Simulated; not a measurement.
```sh
dft run in.yaml --threads 2 --pin off --events-out ev --progress --plain --max-ram 4352MiB
```

```yaml
crystal:
  periodic: [false, false, false]
  atoms:
    - {symbol: O, position_ang: [0.949173, 0.632070, 1.228675]}
    - {symbol: Si, position_ang: [-0.441386, -0.899476, -0.589716]}
    - {symbol: O, position_ang: [0.526546, -0.593980, 0.652647]}
    - {symbol: F, position_ang: [-0.966538, 0.525349, -1.215022]}
basis:
  gaussian: {orbitals: "def2-TZVPPD.json"}
total_charge: -1
hamiltonian: {xc: {name: wB97M-V}}
```

Describe the molecule in this file.

The species is SiO₂F⁻. The point group is Cs. All atoms lie on one plane. Coordination: 1 Si bent; 1 O bent.

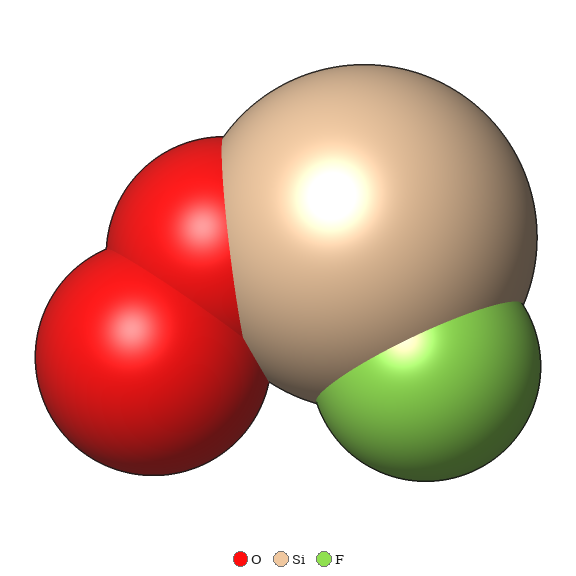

Run time: the wB97M-V/def2-TZVPPD run behind this (4 atoms in its input) took 6.5 s on 2 threads of Arm Neoverse V1. The host was shared, and the program was a development build.
